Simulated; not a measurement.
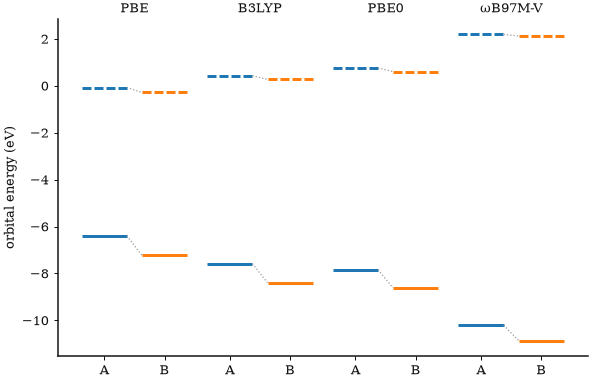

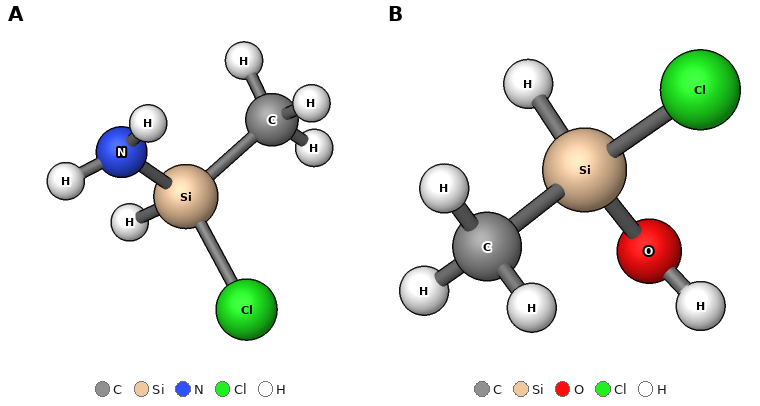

One change: A, CH₆ClNSi (SMILES C[Si@H](N)Cl), becomes B, CH₅ClOSi (SMILES C[Si@H](O)Cl). NH₂ on Si is replaced by OH. HOMO (solid) and LUMO (dashed) computed in def2-TZVPP at PBE0-D4/def2-TZVP geometries, both minima by their frequencies, gas phase. Empty levels above zero depend strongly on the basis.

> What does the change do to HOMO and LUMO?

PBE: the HOMO falls by 0.83 eV, the LUMO falls by 0.21 eV, and the separation goes from 6.32 to 6.95 eV. B3LYP: the HOMO falls by 0.81 eV, the LUMO falls by 0.16 eV, and the separation goes from 8.01 to 8.66 eV. PBE0: the HOMO falls by 0.77 eV, the LUMO falls by 0.15 eV, and the separation goes from 8.60 to 9.22 eV. ωB97M-V: the HOMO falls by 0.66 eV, the LUMO falls by 0.07 eV, and the separation goes from 12.40 to 12.99 eV.

> Do the functionals agree on the effect?

They agree on the direction for both levels; the HOMO shift lies between −0.83 and −0.66 eV and the LUMO shift between −0.21 and −0.07 eV, while the separations themselves differ by up to 6.1 eV between functionals.
